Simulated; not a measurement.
## P on Al(111): change of the work function

How does P on the fcc site change the work function of Al(111) as the layer fills?

Main program and level: unnamed code; plane-wave DFT, PBE, built-in PAW.

### Step 1. Set-up

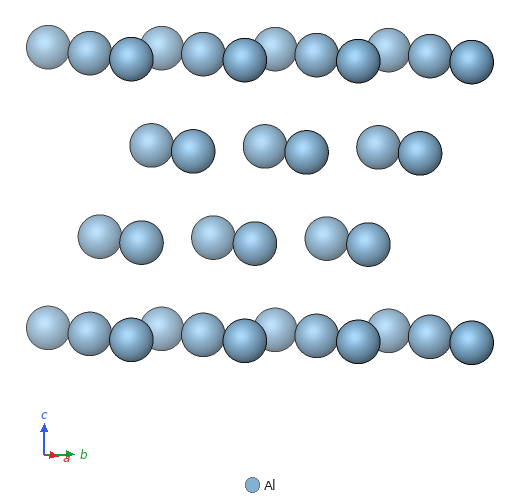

The starting structure, seen from the side, with the c axis up (aluminium light blue). 2×3×1 cells are drawn. Some periodic images of atoms are drawn too.

The cell holds 4 atoms: 4 Al. Its edges and angles: a = 2.864 Å, b = 2.864 Å, c = 25.015 Å, α = 90.0°, β = 90.0°, γ = 60.0°. Vacuum lies along c.

Structure file:

```cif
data_structure
_symmetry_space_group_name_H-M 'P 1'
_symmetry_Int_Tables_number 1
_cell_length_a 2.8638
_cell_length_b 2.8638
_cell_length_c 25.0148
_cell_angle_alpha 90.000
_cell_angle_beta 90.000
_cell_angle_gamma 60.000
_cell_volume 177.67
loop_
_atom_site_label
_atom_site_type_symbol
_atom_site_fract_x
_atom_site_fract_y
_atom_site_fract_z
_atom_site_occupancy
Al1 Al 0.00000 0.00000 0.35979 1
Al2 Al 0.33333 0.33333 0.45326 1
Al3 Al 0.66667 0.66667 0.54674 1
Al4 Al 0.00000 0.00000 0.64021 1
```

### Step 2. The clean slab

The bare slab comes first, as the zero from which every change is counted. The two lowest layers are held at bulk places and the upper ones relax. The dipole correction removes the false field that a one-sided slab makes across the periodic vacuum, so each face gets a flat vacuum level of its own.

The input, input.yaml:

```yaml
crystal:
  lattice:
    - [2.8637824638, 0.0, 0.0]
    - [1.4318912319, 2.4801083646, 0.0]
    - [0.0, 0.0, 25.0148057707]
  atoms:
    - { symbol: Al, position: [0.0, 0.0, 0.3597869231] }
    - { symbol: Al, position: [0.3333333333, 0.3333333333, 0.4532623077] }
    - { symbol: Al, position: [0.6666666667, 0.6666666667, 0.5467376923] }
    - { symbol: Al, position: [0.0, 0.0, 0.6402130769] }
kpoints:
  mp_grid: { grid: [12, 12, 1] }
hamiltonian:
  xc: pbe
scf:
  occupations: { method: fermi_dirac, width: 0.1 }
  convergence: { dr2_threshold: 1.0e-08 }
efield:
  axis: 3
  dipole_correction: true
  ramp_position: 0.97
  ramp_width: 0.06
relax:
  f_tol: 0.02
  max_steps: 60
  constraints: [{ sites: [0, 1] }]
output:
  write_potential: true
  write_density: true
  volumetric_format: npy
```

Command:

```console
$ dft run input.yaml --threads 2 --pin off --max-ram 4096MiB --backend cpu --events-out ev --progress --plain --runs-dir out
```

Numbers of over 12 decimals in the logs are rounded to 6 here.

The log of the run:

```text
Engine: dft, aarch64-unknown-linux-gnu
Pseudopotentials: kind: paw
Pseudopotential: Al, paw, valence charge 3, recommended cutoff 420 eV (normal), Al.paw
Functional definition: PBE
  parameter kappa = 0.804
  parameter beta = 0.066725
  exchange = pbe_x(kappa = kappa, mu = beta*pi^2/3)
  correlation = pbe_c(beta = beta)
Crystal: 4 atoms, lattice volume = 177.667 Å³
Basis set: ecut = 420 eV, 3467 PW (Γ), exchange–correlation on 40×40×360 points (8 copies of the dense FFT grid, shifted against one another)
Bands: 10, of which v1, the nominal top of the filled ones, is band 6 counted from 1 (5 counted from 0)
Symmetry: 6 space group operations
k-points: 19 of 144 (time reversal used)
Non-local potential: Al, projectors of the file, l = 0: 2, l = 1: 2, l = 2: 1
PAW form: soft (Blöchl's): semilocal exchange-correlation on the pseudo side does not see the compensation charge
PAW one-centre angular grid: Al, 110 points (default); XC on 64 Gauss nodes
Initial density: superposition of atomic densities (neutral atoms: chi_scale 0, normalization atom), corrected by the library's trained network
Initial wavefunctions: pseudopotential atomic-orbital guess
Functional: x = pbe(κ = 0.804, μ = 0.219515), c = pbe(β = 0.066725)
SCF iter   1: F=—  HF=-2149.281065 eV  |F-HF|=—  |Δ(HF+E_count)|=         —  Δρ=1.37e-3  dr2=4.13e-2  ethr=1.77e-3  p=-0.000 e·Å  D=-1.79e-14 V/Å  ΔV_dip=0.00 eV  dr2_dipole=1.23e-6  V_vac-E_F(+/−)=3.96/3.96 eV  ⟨swp⟩=8.2  Hψ=1709  notcnv=0
efield: sawtooth ramp at fractional position 0.9700 (set: `efield.ramp_position`, or a place that a band, a saddle search or an elastic batch's reference lends), width 0.0600; the density the first Hamiltonian is built on has a dipole p = -0.000 e·Å; the dipole correction subtracts the counter field D = -1.79e-14 V/Å, which shifts the + side's vacuum level by +0.00 eV against the − side's; the planar-averaged density in the ramp window peaks in size at 6.8e-6 e/Å³
preconditioner: auto → LDOS  [metal: Δε(μ)=0.035 eV  Ē_g=6.481 eV  σ=0.100 eV  W_gap=0.09  n_scr=12 (ndim 8)  ℏωp=9.7 eV  f_vac=0.517  D(μ)=1.93/eV (n_scr^D=10)  β→1.0]
SCF iter   2: F=—  HF=-2149.278663 eV  |F-HF|=—  |Δ(HF+E_count)|=   2.40e-3  Δρ=4.15e-4  dr2=5.50e-4  ethr=3.44e-4  p=-0.000 e·Å  D=-2.16e-5 V/Å  ΔV_dip=0.00 eV  dr2_dipole=9.75e-7  V_vac-E_F(+/−)=4.05/4.05 eV  ⟨swp⟩=1.4  Hψ=364  notcnv=0
SCF iter   3: F=—  HF=-2149.278781 eV  |F-HF|=—  |Δ(HF+E_count)|=   1.18e-4  Δρ=1.46e-4  dr2=1.74e-4  ethr=4.59e-6  p=-0.000 e·Å  D=-1.14e-5 V/Å  ΔV_dip=0.00 eV  dr2_dipole=2.68e-9  V_vac-E_F(+/−)=4.05/4.05 eV  ⟨swp⟩=2.3  Hψ=349  notcnv=0
SCF iter   4: F=—  HF=-2149.278775 eV  |F-HF|=—  |Δ(HF+E_count)|=   6.25e-6  Δρ=2.72e-5  dr2=6.01e-6  ethr=1.45e-6  p=-0.000 e·Å  D=-4.98e-6 V/Å  ΔV_dip=0.00 eV  dr2_dipole=2.20e-9  V_vac-E_F(+/−)=4.05/4.05 eV  ⟨swp⟩=2.6  Hψ=311  notcnv=0
SCF iter   5: F=—  HF=-2149.278723 eV  |F-HF|=—  |Δ(HF+E_count)|=   5.25e-5  Δρ=8.22e-6  dr2=2.22e-7  ethr=5.01e-8  p=-0.000 e·Å  D=-2.02e-6 V/Å  ΔV_dip=0.00 eV  dr2_dipole=6.48e-11  V_vac-E_F(+/−)=4.05/4.05 eV  ⟨swp⟩=2.3  Hψ=315  notcnv=0
SCF iter   6: F=—  HF=-2149.278723 eV  |F-HF|=—  |Δ(HF+E_count)|=   3.20e-7  Δρ=1.90e-6  dr2=2.67e-8  ethr=1.85e-9  p=-0.000 e·Å  D=-6.66e-7 V/Å  ΔV_dip=0.00 eV  dr2_dipole=4.13e-15  V_vac-E_F(+/−)=4.05/4.05 eV  ⟨swp⟩=2.4  Hψ=314  notcnv=0
SCF iter   7: F=-2149.278723 eV  HF=-2149.278723 eV  |F-HF|=4.15e-9  |Δ(HF+E_count)|=   1.70e-8  Δρ=3.92e-7  dr2=9.37e-10  ethr=8.33e-11  p=-0.000 e·Å  D=-7.30e-8 V/Å  ΔV_dip=0.00 eV  dr2_dipole=1.46e-13  V_vac-E_F(+/−)=4.05/4.05 eV  ⟨swp⟩=9.1  Hψ=1233  notcnv=0
SCF 1 converged in 7 iterations: F = -2149.278723 eV  dr2 = 9.37e-10
  greatest PAW one-centre occupation: 0.462 electrons in one spin orbital (limit 2), on the Al atom at site 0 (counted from 0), in its partial waves of l = 0
relax step   1: F+E_penalty+E_count = -2149.27872285 eV  Δ(F+E_penalty+E_count) = +0.000e0 eV  max|allowed force component| = 1.320e-1 eV/Å  Δτ_max = 0.0000 Å  (7 SCF iters, accepted)
Initial density: handed on by an earlier stage of this run
Initial wavefunctions: those handed on with the density
iter 1 solved again at ethr=3.27e-4 eV; its pass at ethr=3.10e-3 eV (dr2=3.92e-2 eV) is discarded
SCF iter   1: F=—  HF=-2149.285072 eV  |F-HF|=—  |Δ(HF+E_count)|=         —  Δρ=1.34e-3  dr2=3.83e-2  ethr=3.27e-4  p=-0.000 e·Å  D=-7.52e-8 V/Å  ΔV_dip=0.00 eV  dr2_dipole=4.72e-3  V_vac-E_F(+/−)=4.05/4.05 eV  ⟨swp⟩=1.2  Hψ=1170  notcnv=0
efield: sawtooth ramp at fractional position 0.9700 (set: `efield.ramp_position`, or a place that a band, a saddle search or an elastic batch's reference lends), width 0.0600; the density the first Hamiltonian is built on has a dipole p = -0.000 e·Å; the dipole correction subtracts the counter field D = -7.52e-8 V/Å, which shifts the + side's vacuum level by +0.00 eV against the − side's; the planar-averaged density in the ramp window peaks in size at 1.7e-7 e/Å³
preconditioner: auto → LDOS  [metal: Δε(μ)=0.063 eV  Ē_g=6.503 eV  σ=0.100 eV  W_gap=0.15  n_scr=12 (ndim 8)  ℏωp=9.7 eV  f_vac=0.521  D(μ)=1.95/eV (n_scr^D=10)  β→1.0]
SCF iter   2: F=—  HF=-2149.281980 eV  |F-HF|=—  |Δ(HF+E_count)|=   3.09e-3  Δρ=4.25e-4  dr2=1.25e-3  ethr=3.19e-4  p=0.000 e·Å  D=1.82e-7 V/Å  ΔV_dip=-0.00 eV  dr2_dipole=2.59e-4  V_vac-E_F(+/−)=4.03/4.03 eV  ⟨swp⟩=2.1  Hψ=258  notcnv=0
SCF iter   3: F=—  HF=-2149.281849 eV  |F-HF|=—  |Δ(HF+E_count)|=   1.31e-4  Δρ=1.92e-4  dr2=2.96e-4  ethr=1.04e-5  p=0.000 e·Å  D=6.48e-5 V/Å  ΔV_dip=-0.00 eV  dr2_dipole=1.61e-6  V_vac-E_F(+/−)=4.02/4.02 eV  ⟨swp⟩=2.4  Hψ=337  notcnv=0
SCF iter   4: F=—  HF=-2149.281822 eV  |F-HF|=—  |Δ(HF+E_count)|=   2.67e-5  Δρ=2.12e-5  dr2=3.32e-6  ethr=2.46e-6  p=0.000 e·Å  D=8.41e-5 V/Å  ΔV_dip=-0.00 eV  dr2_dipole=8.88e-8  V_vac-E_F(+/−)=4.02/4.02 eV  ⟨swp⟩=2.3  Hψ=272  notcnv=0
SCF iter   5: F=—  HF=-2149.281817 eV  |F-HF|=—  |Δ(HF+E_count)|=   5.30e-6  Δρ=7.09e-6  dr2=1.97e-7  ethr=2.77e-8  p=0.000 e·Å  D=7.28e-5 V/Å  ΔV_dip=-0.00 eV  dr2_dipole=1.99e-8  V_vac-E_F(+/−)=4.02/4.02 eV  ⟨swp⟩=2.4  Hψ=343  notcnv=0
SCF iter   6: F=—  HF=-2149.281817 eV  |F-HF|=—  |Δ(HF+E_count)|=   1.41e-7  Δρ=1.36e-6  dr2=1.11e-8  ethr=1.64e-9  p=0.000 e·Å  D=6.54e-5 V/Å  ΔV_dip=-0.00 eV  dr2_dipole=2.37e-11  V_vac-E_F(+/−)=4.02/4.02 eV  ⟨swp⟩=2.5  Hψ=297  notcnv=0
SCF iter   7: F=-2149.281817 eV  HF=-2149.281817 eV  |F-HF|=2.26e-9  |Δ(HF+E_count)|=   5.33e-9  Δρ=3.42e-7  dr2=9.00e-10  ethr=8.33e-11  p=0.000 e·Å  D=6.31e-5 V/Å  ΔV_dip=-0.00 eV  dr2_dipole=5.33e-14  V_vac-E_F(+/−)=4.02/4.02 eV  ⟨swp⟩=9.1  Hψ=1236  notcnv=0
SCF 2 converged in 7 iterations: F = -2149.281817 eV  dr2 = 9.00e-10
  greatest PAW one-centre occupation: 0.463 electrons in one spin orbital (limit 2), on the Al atom at site 3 (counted from 0), in its partial waves of l = 0
relax step   2: F+E_penalty+E_count = -2149.28181683 eV  Δ(F+E_penalty+E_count) = -3.094e-3 eV  max|allowed force component| = 5.697e-2 eV/Å  Δτ_max = 0.0619 Å  (7 SCF iters, accepted)
SCF iter   1: F=—  HF=-2149.282212 eV  |F-HF|=—  |Δ(HF+E_count)|=         —  Δρ=2.15e-4  dr2=1.06e-3  ethr=4.10e-5  p=0.000 e·Å  D=6.31e-5 V/Å  ΔV_dip=-0.00 eV  dr2_dipole=1.83e-4  V_vac-E_F(+/−)=4.02/4.02 eV  ⟨swp⟩=2.3  Hψ=665  notcnv=0
efield: sawtooth ramp at fractional position 0.9700 (set: `efield.ramp_position`, or a place that a band, a saddle search or an elastic batch's reference lends), width 0.0600; the density the first Hamiltonian is built on has a dipole p = 0.000 e·Å; the dipole correction subtracts the counter field D = 6.31e-5 V/Å, which shifts the + side's vacuum level by -0.00 eV against the − side's; the planar-averaged density in the ramp window peaks in size at 5.2e-8 e/Å³
preconditioner: auto → LDOS  [metal: Δε(μ)=0.068 eV  Ē_g=6.492 eV  σ=0.100 eV  W_gap=0.16  n_scr=12 (ndim 8)  ℏωp=9.7 eV  f_vac=0.520  D(μ)=1.91/eV (n_scr^D=10)  β→1.0]
SCF iter   2: F=—  HF=-2149.282106 eV  |F-HF|=—  |Δ(HF+E_count)|=   1.05e-4  Δρ=1.28e-4  dr2=8.40e-5  ethr=8.82e-6  p=0.000 e·Å  D=7.97e-5 V/Å  ΔV_dip=-0.00 eV  dr2_dipole=8.18e-7  V_vac-E_F(+/−)=4.02/4.02 eV  ⟨swp⟩=1.6  Hψ=363  notcnv=0
SCF iter   3: F=—  HF=-2149.282096 eV  |F-HF|=—  |Δ(HF+E_count)|=   1.06e-5  Δρ=2.29e-5  dr2=9.96e-6  ethr=7.00e-7  p=-0.000 e·Å  D=-1.38e-5 V/Å  ΔV_dip=0.00 eV  dr2_dipole=1.95e-6  V_vac-E_F(+/−)=4.02/4.02 eV  ⟨swp⟩=2.7  Hψ=381  notcnv=0
SCF iter   4: F=—  HF=-2149.282096 eV  |F-HF|=—  |Δ(HF+E_count)|=   1.92e-7  Δρ=5.61e-6  dr2=6.74e-7  ethr=8.30e-8  p=-0.000 e·Å  D=-3.55e-5 V/Å  ΔV_dip=0.00 eV  dr2_dipole=1.17e-7  V_vac-E_F(+/−)=4.02/4.02 eV  ⟨swp⟩=1.4  Hψ=224  notcnv=0
SCF iter   5: F=-2149.282096 eV  HF=-2149.282096 eV  |F-HF|=7.79e-9  |Δ(HF+E_count)|=   4.76e-8  Δρ=9.72e-7  dr2=3.57e-9  ethr=8.33e-11  p=-0.000 e·Å  D=-4.17e-5 V/Å  ΔV_dip=0.00 eV  dr2_dipole=4.91e-10  V_vac-E_F(+/−)=4.02/4.02 eV  ⟨swp⟩=8.5  Hψ=1456  notcnv=0
SCF 3 converged in 5 iterations: F = -2149.282096 eV  dr2 = 3.57e-9
  greatest PAW one-centre occupation: 0.463 electrons in one spin orbital (limit 2), on the Al atom at site 0 (counted from 0), in its partial waves of l = 0
relax step   3: F+E_penalty+E_count = -2149.28209604 eV  Δ(F+E_penalty+E_count) = -2.792e-4 eV  max|allowed force component| = 2.389e-3 eV/Å  Δτ_max = 0.0093 Å  (5 SCF iters, accepted)
NSCF: frozen V_eff on 19 k-points
the band table was solved once a step of the walk had ended and its energy, with any forces and stress, was formed, with the checks that follow a solve (2035 applications of the Hamiltonian). They found nothing against the state; the energy, forces and stress were not computed again (output.eigenvalues in the input reference)
WARN: The input density's exchange-correlation potential varies sharply where the density is thin. Do not read a vacuum level from v_tot or v_xc, or from such a field of the output density. On a cell that repeats whose density bears no net charge and no dipole along the vacuum's axis use v_es (v_loc + v_h of the components); under efield.dipole_correction with no amplitude use v_es + v_field, which holds any external [...]
SCF converged after 5 iterations
Free energy (F): -2149.282096 eV
Harris-Foulkes:  -2149.282096 eV  (|F-HF|=7.79e-9)
Internal energy: -2149.219587 eV  (E = F + TS)
E sigma→0 (E₀):  -2149.250841 eV
Entropy (-TS):   -0.062509 eV (-15.627 meV/atom)
Fermi energy:    0.479266 eV
Dipole field:    D = -0.000073 V/Å  (p = -0.000072 e·Å, saw-weighted, corrected)
Work function:   Φ+ = 4.0205 eV   Φ− = 4.0187 eV
Levels:          The Fermi level and band energies are counted from a zero that moves with the ramp; work functions are not
--- Per-component energies (eV) ---
  E_band       = -44.413710
  E_kinetic    = 87.546440
  E_local      = -3014.590194  (includes V_loc(G=0)·N_el)
  E_nonlocal   = 41.703702
  E_hartree    = 1484.218628
  E_xc         = -156.809171
  E_vxc        = -112.957825  (∫ρ·V_xc dr)
  E_paw        = -1869.225999  (= ΣΔE_a)
  E_vpaw       = -14.554873  (= ΣTr[D̂ρ^β])
  E_aug_tail   = -0.000009  (compensation charges beyond the density's cutoff)
  E_efield     = 0.000000  (sawtooth field / dipole correction)
  E_vefield    = -0.000024  (∫n·V_field dr)
  E_ewald      = 1277.937017
  E_smearing   = -0.062509  (= −TS)
  E_closure    = -0.000000  (closes the sum)
  Σ components = -2149.282096   (vs F -2149.282096, Δ=0.00e0)
--- Forces (eV/Å), atoms counted from 1 ---
  atom   1  Al    -0.00000000     0.00000000     0.01001900
  atom   2  Al    -0.00000000     0.00000000    -0.01099822
  atom   3  Al     0.00000000    -0.00000000    -0.00139935
  atom   4  Al    -0.00000000    -0.00000000     0.00238930
  max |Σ_I F_I| component: 1.07e-5 eV/Å
--- Band table (eV; the first three rows and the last of 19) ---
  k-point 0: bands = ["-10.3221", "-9.2285", "-7.6200", "-5.3461", "-2.8883", "0.0394", "2.5925", "4.0136", "4.4355", "5.4494"]
  k-point 1: bands = ["-10.1555", "-9.0628", "-7.4556", "-5.1818", "-2.7320", "0.1950", "2.7478", "4.1769", "4.6017", "5.6108"]
  k-point 2: bands = ["-9.6568", "-8.5668", "-6.9634", "-4.6912", "-2.2635", "0.6555", "3.1920", "4.6420", "5.0801", "5.6506"]
  k-point 18: bands = ["-2.6054", "-2.5276", "-2.5272", "-1.6010", "-1.5972", "-1.4746", "-0.1635", "-0.1632", "0.8321", "2.3628"]
--- Relaxed structure (3 steps of the walk, 3 accepted, 0 SCFs on fresh bases) ---
  F+E_penalty+E_count = -2149.28209604 eV   max|allowed force component| = 2.389e-3 eV/Å
  atoms:
    - { symbol: Al, position: [0.0, 0.0, 0.3597869231] }
    - { symbol: Al, position: [0.333333, 0.333333, 0.453262] }
    - { symbol: Al, position: [0.666667, 0.666667, 0.544636] }
    - { symbol: Al, position: [0, 0, 0.637923] }
```

The job ended after 6.1 s (2 threads of Arm Neoverse V1, shared host; peak memory 0.35 GiB).

The steps of the relaxation:

```
step  energy less that of the first step (eV)  largest force component (eV/Å)
   1                                   0.0000                          0.1320
   2                                  -0.0031                          0.0570
   3                                  -0.0034                          0.0024
```

The run keeps the 6 symmetry operations that it works with, so distortions that break them were not tested.

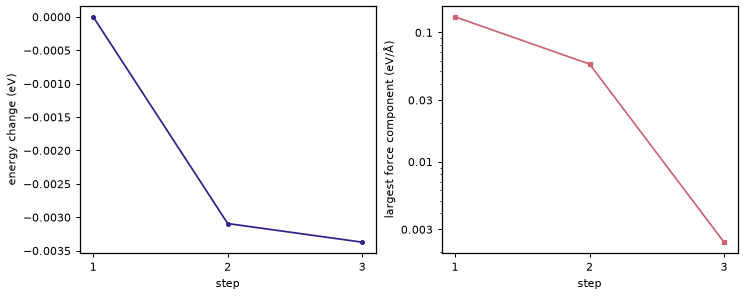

Energy and largest force along the relaxation.

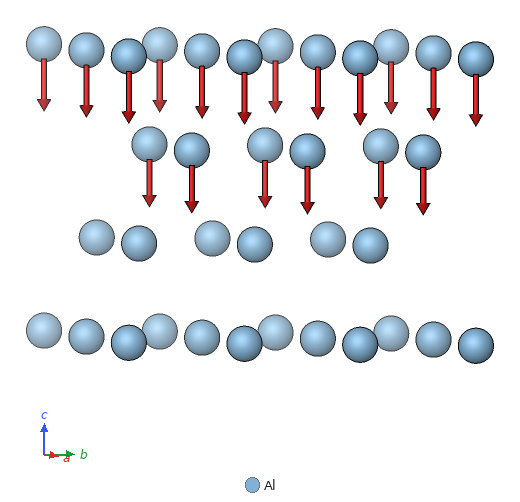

Displacements in the relaxation, exaggerated; the longest in the cell stands for 0.06 Å. 2×3×1 cells are drawn. Some periodic images of atoms are drawn too.

The atoms that moved most (Å):

```
atom     dx     dy      dz  length
 Al4  0.000  0.000  -0.057   0.057
 Al3  0.000  0.000  -0.053   0.053
```

This step gave:

```
energy at zero smearing   : -2149.2508 eV
work function, upper face : 4.021 eV
dipole along the normal   : -7.20e-5 e·Å
```

Running mean over 2.338 Å of the planar mean; the ramp of the sawtooth is left out. Electron's electrostatic potential energy less the Fermi level against z:

```
z (Å)  electron's electrostatic potential energy less the Fermi level (eV)
    4                                                                 4.02
    5                                                                 4.01
    6                                                                 3.92
    7                                                                 2.91
    8                                                                -1.37
    9                                                                -4.40
   10                                                                -4.58
   11                                                                -4.61
   12                                                                -4.78
   13                                                                -4.77
   14                                                                -4.62
   15                                                                -4.59
   16                                                                -4.37
   17                                                                -1.17
   18                                                                 3.02
   19                                                                 3.93
   20                                                                 4.01
   21                                                                 4.02
```

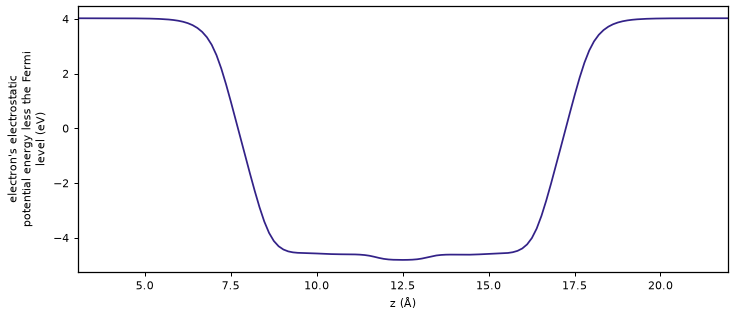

Electron's electrostatic potential energy less the Fermi level, plotted against z.

The relaxation took 3 steps and lowered the energy by 0.0034 eV; the largest force on the free atoms ends at 0.0024 eV/Å.

The work function of the upper face is 4.02 eV.

(Continued in part 2 of 4.)

[Logs are printed without paths, hosts, clocks, repeated set-up lines and the standing remarks that a program may print on its own settings, such as how far it seeks lower states.]

[Hosts, paths, dates, database ids (printed as entryN), source tags and the programs' standing remarks are cut or masked in the printed files.]

[Maps of the electrostatic potential energy from the program leave out the sawtooth potential of an applied field or a dipole correction, so their vacuum need not be flat; planar profiles and work functions include it.]
